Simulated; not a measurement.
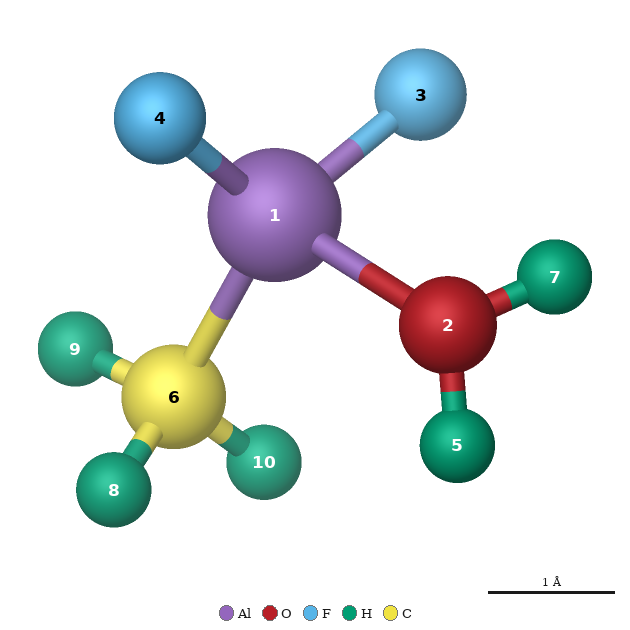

The view is orthographic, and the bar gives the scale. Computed geometry: PBE0-D4/def2-TZVP optimisation.

Write Cartesian coordinates in Å in the frame of the picture: x to the right, y up, z towards the viewer, origin at the mean of the atomic positions.

```xyz
10
CH5AlF2O
Al  -0.16   0.82   0.12
O    1.23  -0.06   1.24
F    1.01   1.78  -0.60
F   -1.07   1.59   1.27
H    1.30  -1.02   1.20
C   -0.96  -0.63  -0.89
H    2.08   0.32   0.99
H   -1.44  -1.38  -0.24
H   -1.75  -0.25  -1.55
H   -0.24  -1.16  -1.53
```

Cost: the PBE0-D4/def2-TZVP run behind this (10 atoms in its input) needed 1.8 min of wall time on 4 threads of AMD EPYC. The host was shared, and the program was a development build.
